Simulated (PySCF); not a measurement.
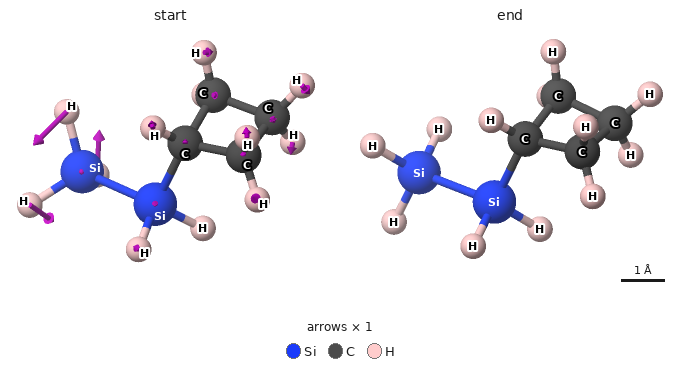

The structure of C₄H₁₂Si₂ before (left) and after (right) a relaxation, at one scale. The purple arrows give the displacements, at their true length.

A ball-and-stick model, seen at a tilt.

The start comes from GFN2-xTB.

Computed with PySCF 2.14.0, density-fitted response routines, PBE0-D3(BJ)/def2-SVP geometry optimisation, gas phase. 

What changed between the two?

An H atom moves most after the best rigid fit: 1.28 Å. By element the largest moves are H 1.28 Å, C 0.17 Å, Si 0.10 Å. Among the contacts that change: Si–Si 2.310 → 2.345 Å, H–Si 1.465 → 1.496 Å, C–Si 1.903 → 1.889 Å, C–C 1.540 → 1.552 Å. Bond angles that change, for instance: Si–Si–H 114.6° → 109.4°, C–Si–H 106.4° → 110.4°, Si–Si–H 112.4° → 109.1°. Among other motions, torsion angles change about Si–Si by about 55°. After 21 geometry steps the energy has fallen by 3.81 kcal/mol. The run took roughly 8 core-minutes on a shared host.
